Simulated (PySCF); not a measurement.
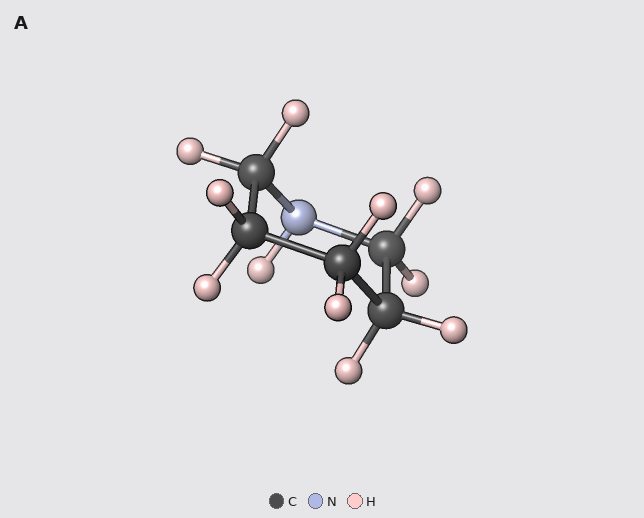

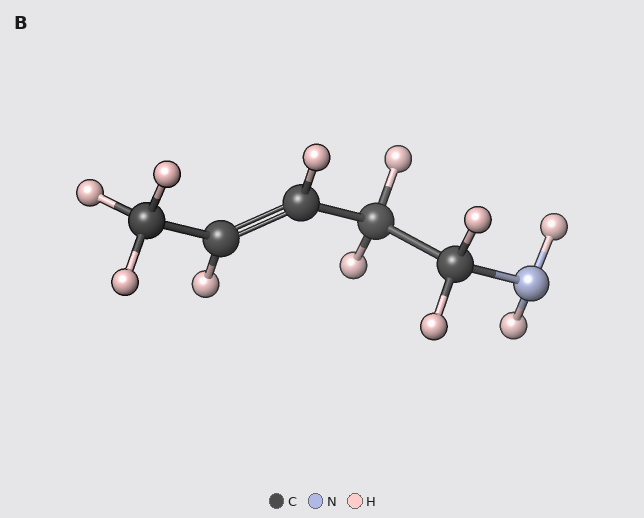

2 stationary structures of one formula. Geometries: GFN2-xTB. Electronic energies: PBE0/pcSseg-1 (PySCF 2.14.0), without zero-point energy. No frequency run is at hand to confirm each as a minimum. Each is one conformer, not always the lowest.

How are they related?

They are constitutional isomers of C5H11N: A `C1CCNCC1`, B `C/C=C/CCN`.

Rank them by energy, lowest first.

A is lowest; B lies 16.3 kcal/mol above it.

Of two timed runs behind this (PBE0/pcSseg-1 NMR shielding; inputs of 17 atoms), the shorter needed 26 s of wall time and the longer 54 s, on one thread (processor not recorded).
